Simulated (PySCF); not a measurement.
**CHBFLi: geometry relaxation**

- system: CHBFLi
- method: RKS PBE0-D4/def2-TZVP, density fitting (PySCF 2.14.0)

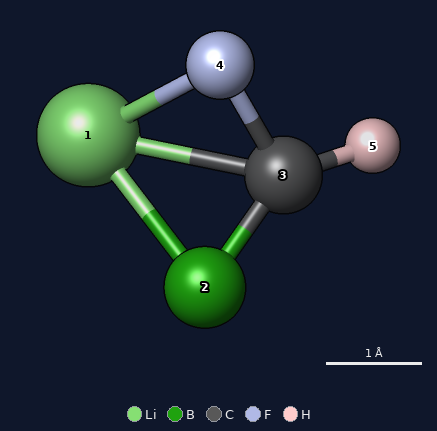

Fig. 1: The starting structure (ball-and-stick view, seen on its broad side; atoms are numbered from 1 in the order of the input). Sticks mark near contacts. Bond lengths as drawn: B–C 1.47 Å, B–Li 2.14 Å, C–F 1.46 Å, C–H 1.10 Å, C–Li 2.14 Å and F–Li 1.87 Å.

Input
```python
import json, numpy as np
from pyscf import gto, scf, dft, mp, cc
EV, BOHR = 27.211386245988, 0.529177210903
mol = gto.M(atom="""
Li -1.178026 -1.051780 0.160067
B 0.954027 -0.965619 0.072634
C 0.388145 0.383964 -0.076135
F -0.635620 0.549360 0.953849
H 0.475017 1.303179 -0.677148
""", basis="def2-tzvp", charge=0, spin=0, max_memory=4335, verbose=0)
def mean_field(mol, dm=None):
    mf = dft.RKS(mol, xc="pbe0").density_fit()
    mf.conv_tol = 1e-9; mf.grids.level = 4
    mf.kernel(dm0=dm)
    if not mf.converged: mf = mf.newton().run(mf.mo_coeff, mf.mo_occ)
    assert mf.converged
    return mf
def d4(mol):
    from pyscf.dispersion.dftd4 import DFTD4Dispersion
    real = gto.M(atom=[(mol.atom_pure_symbol(i), mol.atom_coord(i)) for i in range(5)], unit='B', charge=mol.charge, spin=None, basis='def2-svp', verbose=0)
    r = DFTD4Dispersion(real, xc="pbe0", atm=True).get_dispersion(grad=True); return r["energy"], r["gradient"]
def energy_and_gradient(mol, dm=None):
    mf = mean_field(mol, dm); e, g = d4(mol)
    return mf, (mf.e_tot + e) * EV, (mf.nuc_grad_method().kernel()[:5] + g) * EV / BOHR
out = {}
# rational-function steps on a BFGS-updated Hessian; the first Hessian (eV/A^2) comes from GFN2-xTB
H = np.load("h0.npy"); x = mol.atom_coords(unit="A").ravel(); dm = old = None; trust = 0.2; steps = []
for it in range(90):
    mol.set_geom_(x.reshape(-1, 3), unit="A"); mf, e, g = energy_and_gradient(mol, dm); g = g.ravel(); dm = mf.make_rdm1()
    print(f"relax step {it + 1}: E = {e:.6f} eV, largest force component {abs(g).max():.4f} eV/A", flush=True); steps.append([e, x.reshape(-1, 3).tolist(), (-g).reshape(-1, 3).tolist()])
    if abs(g).max() < 0.008: out['converged'] = True; break
    if old is not None:
        s, z = x - old[0], g - old[1]
        if s @ z > 1e-8: H = H + np.outer(z, z) / (s @ z) - np.outer(H @ s, H @ s) / (s @ H @ s)
        trust = max(0.03, trust / 2) if e > old[2] + 1e-4 else min(0.35, trust * 1.3)
    w, V = np.linalg.eigh(H); w = np.maximum(abs(w), 0.08); f = V.T @ g; M = np.diag(np.append(w, 0.0)); M[-1, :-1] = M[:-1, -1] = f
    dx = V @ (-f / (w - np.linalg.eigvalsh(M)[0])); big = np.linalg.norm(dx.reshape(-1, 3), axis=1).max(); dx *= min(1, trust / big)
    old = (x, g, e); x = x + dx
out.update(energy=e, forces=steps[-1][2], positions=steps[-1][1], steps=steps)
out['s2'] = mf.spin_square()[0]; out['nelec'] = mol.nelec
print(f"Total energy {out['energy']:.6f} eV, <S^2> {out['s2']:.4f}")
json.dump(out, open("out.json", "w"), default=float)
```

Run on 2 threads of AMD EPYC, 31 GiB of memory available, shared host.

Launch command:
```bash
OMP_NUM_THREADS=2 python run.py
```

Output
```
relax step 1: E = -4643.967820 eV, largest force component 0.5950 eV/A
relax step 2: E = -4643.985041 eV, largest force component 0.0934 eV/A
relax step 3: E = -4643.985614 eV, largest force component 0.0189 eV/A
relax step 4: E = -4643.985685 eV, largest force component 0.0088 eV/A
relax step 5: E = -4643.985701 eV, largest force component 0.0090 eV/A
relax step 6: E = -4643.985716 eV, largest force component 0.0076 eV/A
```

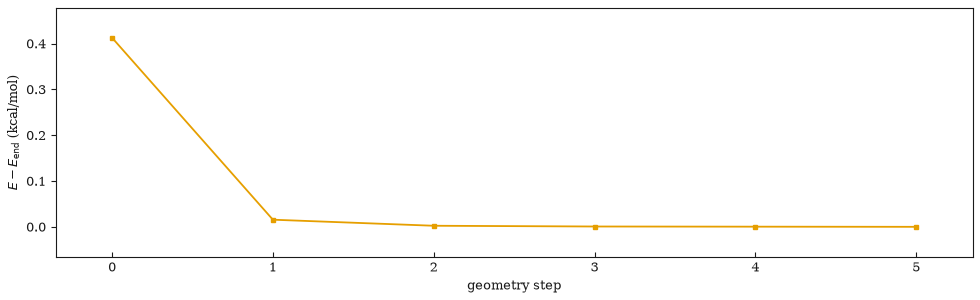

Fig. 2: Progress of the relaxation, step by step (the first geometry is step 0 here and step 1 in the log).

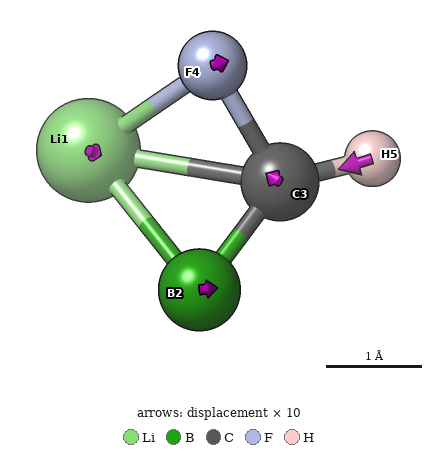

Fig. 3: The starting structure with the displacements as pink arrows, magnified 10 times (ball-and-stick view, seen on its broad side). The two geometries are laid on each other by the best rigid fit. The largest move after the best rigid fit is that of H5, 0.039 Å. By element the largest moves are H 0.039 Å, B 0.021 Å, F 0.021 Å, C 0.020 Å, Li 0.020 Å. Among the contacts that change: Li1–C3 2.138 → 2.113 Å, Li1–F4 1.868 → 1.887 Å, C3–H5 1.102 → 1.082 Å, C3–F4 1.462 → 1.442 Å. Among the angles that change: B2–C3–H5 142.2° → 139.9°, B2–C3–F4 107.6° → 109.8°. The energy falls by 0.41 kcal/mol in 5 geometry steps. The largest force component goes from 0.59 to 0.0076 eV/Å. (Atoms are counted from 1 in the order of the input.)

```
Total energy -4643.985716 eV, <S^2> 0.0000
```

Trajectory as extended XYZ (Å, eV, eV/Å), 6 frames, from step=1 to step=6
```
5
Properties=species:S:1:pos:R:3:forces:R:3 step=1 energy=-4643.96782
Li   -1.1780   -1.0518    0.1601    0.0117   0.0189  -0.0239
B     0.9540   -0.9656    0.0726   -0.1981   0.5950  -0.0873
C     0.3881    0.3840   -0.0761    0.0362  -0.1015  -0.0457
F    -0.6356    0.5494    0.9538    0.2267   0.0403  -0.2253
H     0.4750    1.3032   -0.6771   -0.0776  -0.5535   0.3846
5
Properties=species:S:1:pos:R:3:forces:R:3 step=2 energy=-4643.98504
Li   -1.1740   -1.0514    0.1479   -0.0085   0.0086   0.0015
B     0.9529   -0.9504    0.0677    0.0100   0.0335  -0.0259
C     0.3776    0.3778   -0.0646   -0.0117  -0.0889   0.0934
F    -0.6230    0.5610    0.9604   -0.0186  -0.0107   0.0123
H     0.4610    1.2754   -0.6586    0.0270   0.0563  -0.0790
5
Properties=species:S:1:pos:R:3:forces:R:3 step=3 energy=-4643.98561
Li   -1.1782   -1.0512    0.1486    0.0030  -0.0004   0.0002
B     0.9546   -0.9499    0.0707    0.0099  -0.0144  -0.0083
C     0.3719    0.3746   -0.0528   -0.0115   0.0189   0.0070
F    -0.6298    0.5550    0.9705   -0.0055   0.0060  -0.0001
H     0.4537    1.2694   -0.6568    0.0017  -0.0118   0.0033
5
Properties=species:S:1:pos:R:3:forces:R:3 step=4 energy=-4643.98568
Li   -1.1798   -1.0604    0.1454    0.0002  -0.0008  -0.0004
B     0.9529   -0.9513    0.0676   -0.0041   0.0088  -0.0007
C     0.3633    0.3722   -0.0417    0.0054  -0.0088  -0.0026
F    -0.6400    0.5429    0.9807   -0.0012   0.0009  -0.0004
H     0.4433    1.2697   -0.6417   -0.0029  -0.0027   0.0056
5
Properties=species:S:1:pos:R:3:forces:R:3 step=5 energy=-4643.98570
Li   -1.1817   -1.0713    0.1398    0.0004  -0.0006  -0.0009
B     0.9511   -0.9538    0.0679   -0.0067   0.0087   0.0034
C     0.3562    0.3679   -0.0343    0.0047  -0.0090  -0.0048
F    -0.6512    0.5302    0.9851    0.0015  -0.0039  -0.0001
H     0.4349    1.2684   -0.6299   -0.0023   0.0014   0.0032
5
Properties=species:S:1:pos:R:3:forces:R:3 step=6 energy=-4643.98572
Li   -1.1831   -1.0833    0.1329    0.0000  -0.0006  -0.0011
B     0.9494   -0.9569    0.0683   -0.0051   0.0029   0.0054
C     0.3495    0.3628   -0.0286   -0.0003  -0.0032  -0.0028
F    -0.6623    0.5163    0.9879    0.0039  -0.0076  -0.0008
H     0.4267    1.2666   -0.6191   -0.0008   0.0046  -0.0007
```

Summary

| quantity | value |
| --- | --- |
| outcome | converged |
| total energy | −4643.9857 eV |
| largest force (length of the vector) at the end | 0.009 eV/Å |
| wall time | 17 s (CPU time 33 s) |
| peak memory | 1.1 GiB |
